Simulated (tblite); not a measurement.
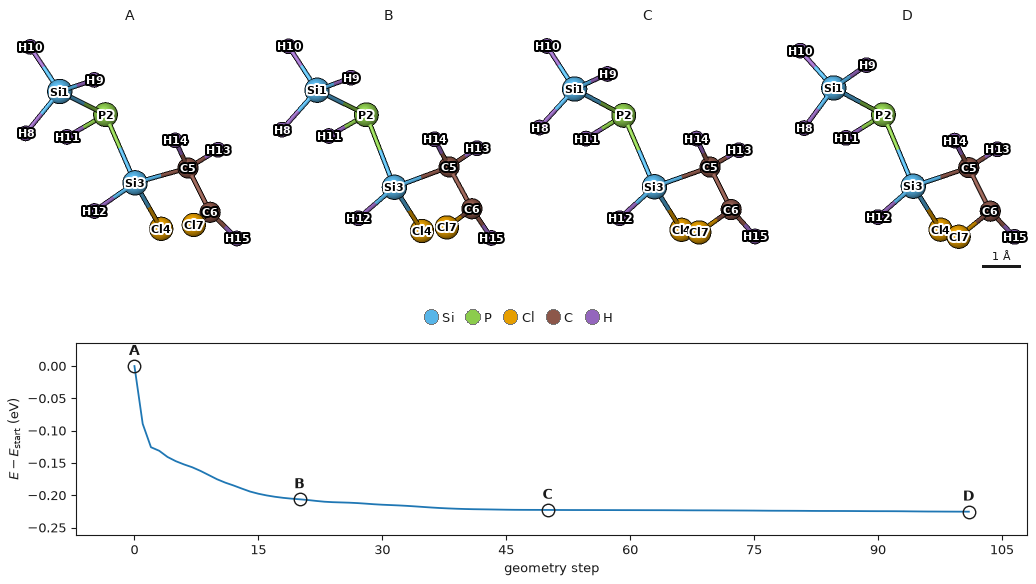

Frames of a relaxation of C2H8Cl2PSi2 (multiplicity 2), marked on the history of the run. A ball-and-stick model, seen from a free direction.

All numbers below come from tblite, GFN2-xTB geometry optimisation, gas phase. 

> Describe the path.

The largest move after the best rigid fit is that of Cl7, 0.54 Å. By element the largest moves are Cl 0.54 Å, H 0.43 Å, Si 0.13 Å, P 0.11 Å, C 0.10 Å. Near-neighbour distances that change, for instance: Si3–C5 1.870 → 1.946 Å, Si3–Cl4 2.070 → 2.015 Å, P2–Si3 2.201 → 2.240 Å, C5–C6 1.487 → 1.457 Å. Bond angles that change, for instance: Si1–P2–Si3 94.8° → 101.3°, P2–Si3–H12 110.7° → 116.7°, C5–C6–H15 126.5° → 121.4°. The energy falls by 0.225 eV in 101 geometry steps. The run took 1.1 s on 1 thread of Arm Neoverse V1, with other jobs on the host. From step 0 to 20: H12 moves most (0.24 Å), energy −0.206 eV. From step 20 to 50: Cl7 moves most (0.26 Å), energy −0.016 eV. From step 50 to 101: H9 moves most (0.26 Å), energy −0.003 eV.

| step | E − E(0), eV |
| --- | --- |
| 0 | 0.0000 |
| 1 | -0.0894 |
| 2 | -0.1256 |
| 3 | -0.1311 |
| 4 | -0.1406 |
| 5 | -0.1472 |
| 6 | -0.1522 |
| 7 | -0.1566 |
| 8 | -0.1623 |
| 9 | -0.1687 |
| 10 | -0.1752 |
| 15 | -0.1975 |
| 20 | -0.2062 |
| 24 | -0.2106 |
| 29 | -0.2138 |
| 34 | -0.2172 |
| 39 | -0.2208 |
| 44 | -0.2221 |
| 48 | -0.2226 |
| 53 | -0.2228 |
| 58 | -0.2229 |
| 63 | -0.2230 |
| 67 | -0.2232 |
| 72 | -0.2234 |
| 77 | -0.2238 |
| 82 | -0.2242 |
| 87 | -0.2244 |
| 91 | -0.2246 |
| 96 | -0.2251 |
| 101 | -0.2253 |
